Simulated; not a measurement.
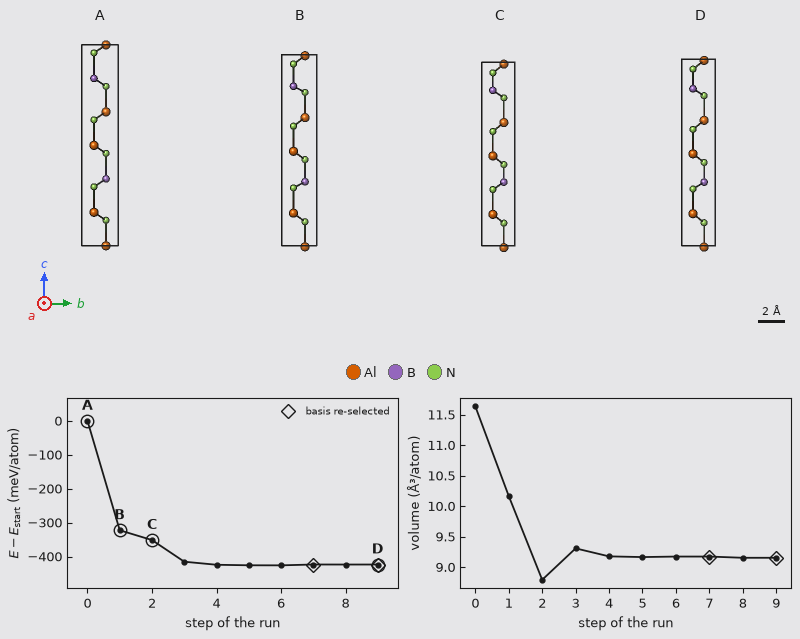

Frames of a relaxation of a crystal of Al$_{2}$BN$_{3}$ (a generated structure, set up in P6_3mc) (coarse preliminary run), marked on the history of the run. The picture is a ball-and-stick view of the cell of the calculation, seen along the a axis.

Computed with an electronic-structure code, DFT PBE, scalar-relativistic, plane waves, PAW. Set-up: plane-wave cutoff 420 eV; k-point mesh 6 × 6 × 1; occupations gaussian; smearing width 0.1 eV; no spin polarisation; cell and atoms relaxed; force threshold 0.04 eV/Å; at most 70 steps.

### Describe the path.

The largest moves relative to the cell, 0.20 Å, are those of N atoms. Largest moves by element: N 0.20 Å, B 0.11 Å, Al 0.10 Å. Cell: a = b 3.224 → 2.967 Å (−8.0 %), c 15.510 → 14.411 Å (−7.1 %). Volume −21.3 %. Among the contacts that change: B–N 1.972 → 1.520 Å, B–N 1.960 → 1.793 Å, Al–N 1.960 → 1.839 Å, Al–N 1.972 → 1.882 Å. Among the angles between lasting bonds that change: Al–N–Al 110.7° → 106.7°, N–Al–N 110.7° → 106.7°, Al–N–Al 108.2° → 112.1°. The space group stays P6_3mc (No. 186). The energy falls by 424 meV per atom in 7 accepted moves (9 points after the start). The largest force component goes from 1.9 to 0.0058 eV/Å. The pressure goes from −31.30 to −0.01 GPa. At 2 points the geometry stayed and the basis and grid were re-selected for the new cell (energy shift of 2.5 meV per atom at most each time). The run took 17 s on 1 thread of Intel(R) Xeon(R) 6975P-C (Granite Rapids), on a shared host, peak memory 0.39 GiB. Energy changes below include the shifts from bases selected anew. From step 0 to 1: N atoms move most (0.14 Å), volume −12.6 %, energy −323 meV per atom. From step 1 to 2: B atoms move most (0.17 Å), volume −13.5 %, energy −28.9 meV per atom. From step 2 to 9: B atoms move most (0.08 Å), volume +4.1 %, energy −72.1 meV per atom.
